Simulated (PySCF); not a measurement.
```yaml
atoms:
  - { symbol: C, position_ang: [-1.1675, -0.9906, -1.9021] }
  - { symbol: Si, position_ang: [-0.4843, -0.0939, -0.3602] }
  - { symbol: Si, position_ang: [-1.3509, 2.0369, 0.0016] }
  - { symbol: P, position_ang: [-0.6725, -1.5963, 1.3340] }
  - { symbol: O, position_ang: [1.1182, 0.0745, -0.6234] }
  - { symbol: Si, position_ang: [2.6051, 0.0583, 0.0398] }
  - { symbol: O, position_ang: [2.5972, -0.6589, 1.4911] }
  - { symbol: H, position_ang: [-2.2438, -1.1158, -1.8262] }
  - { symbol: H, position_ang: [-0.7277, -1.9778, -2.0205] }
  - { symbol: H, position_ang: [-0.9619, -0.4267, -2.8067] }
  - { symbol: H, position_ang: [-0.7093, 3.0804, -0.8036] }
  - { symbol: H, position_ang: [-1.2438, 2.4677, 1.4024] }
  - { symbol: H, position_ang: [-2.7833, 2.0774, -0.3232] }
  - { symbol: H, position_ang: [-0.5087, -0.6596, 2.3406] }
  - { symbol: H, position_ang: [-2.0517, -1.5229, 1.4086] }
  - { symbol: H, position_ang: [3.4046, -0.6560, -0.9465] }
  - { symbol: H, position_ang: [2.9703, 1.4269, 0.3603] }
  - { symbol: H, position_ang: [2.2011, -1.5173, 1.6290] }
```

Geometry: GFN2-xTB.

Method: PySCF, PBE0/pcSseg-1, SCF density, gas phase, non-relativistic.

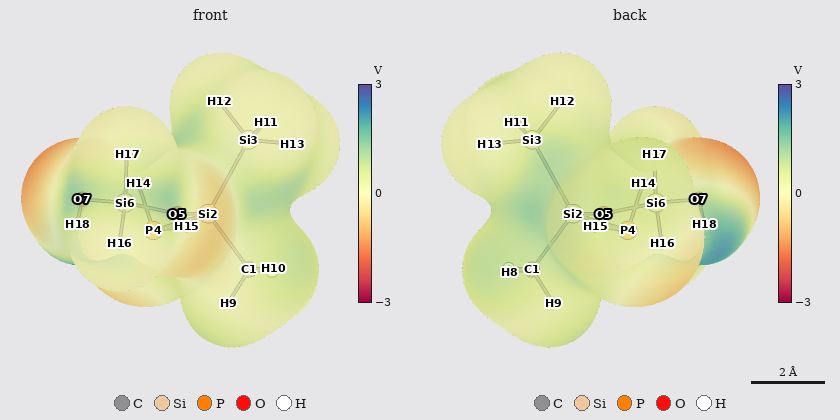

CH11O2PSi3. The electrostatic potential painted on the density surface at 0.002 e/bohr³, seen from the front and from behind; red is negative and blue positive.

> Describe the electrostatic potential map.

The most negative region (about −1.4 V) lies over O7, the most positive (about +2.1 V) over H18. O7 is a likely acceptor of a hydrogen bond.

> What dipole moment does the calculation give?

Its dipole moment is 1.41 D.

Time and hardware: the PBE0/pcSseg-1 NMR shielding run behind this (18 atoms in its input) took 76 s of wall time on one thread of Arm Neoverse N1, with a peak memory of 0.89 GiB. The host was shared with other jobs, which can slow a run.
